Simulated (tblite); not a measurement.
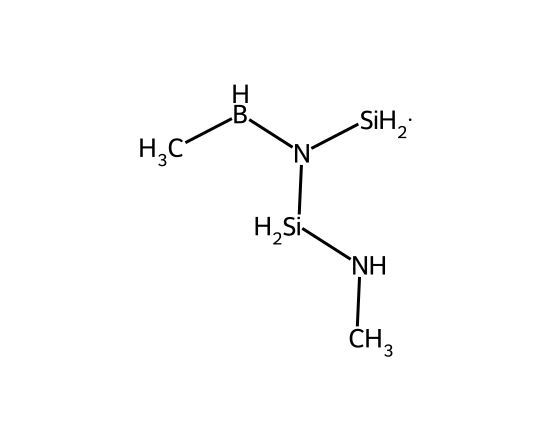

Figure made from data computed with tblite.

A structural formula. State: neutral, doublet.

Q: Give its SMILES.

A: CBN([SiH2])[SiH2]NC

Q: Give the formula, hydrogens included.

A: C2H12BN2Si2.

Q: An optimisation with GFN2-xTB gave a structure of which point group?

A: C1. Other conformers may differ.

Timing: the GFN2-xTB harmonic vibrations run behind this (19 atoms in its input) took 0.64 s of wall time on one thread of Arm Neoverse V2, with a peak memory of 0.18 GiB. The host was shared with other jobs, which can slow a run.
